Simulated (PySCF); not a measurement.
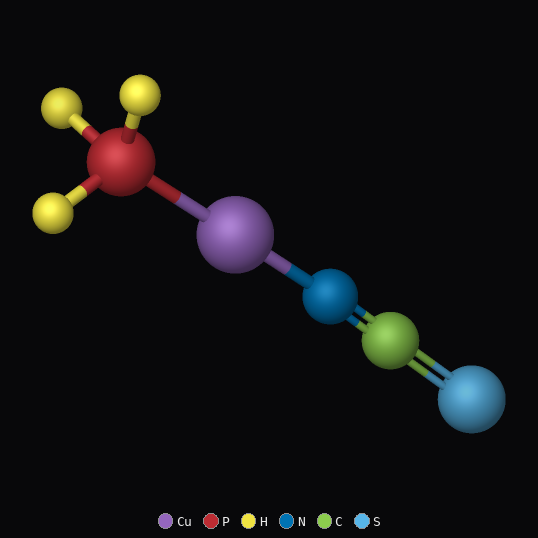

A ball-and-stick model of a molecule.

The species is neutral and a spin singlet. The geometry was computed by an optimisation with PBE0-D3(BJ)/def2-SVP. No frequency run is at hand to confirm it as a minimum.

Description:

The molecule is CH₃CuNPS. As SMILES it reads `[PH3]->[Cu][N]=C=S`. Coordination: 1 Cu linear; 1 P tetrahedral; 1 N linear; 1 C linear.

Timing: the PBE0-D3(BJ)/def2-SVP geometry optimisation behind this (8 atoms in its input) took 40 s (wall time) on one thread of Arm Neoverse V1, with a peak memory of 0.45 GiB. The host was shared, so the time is rough.
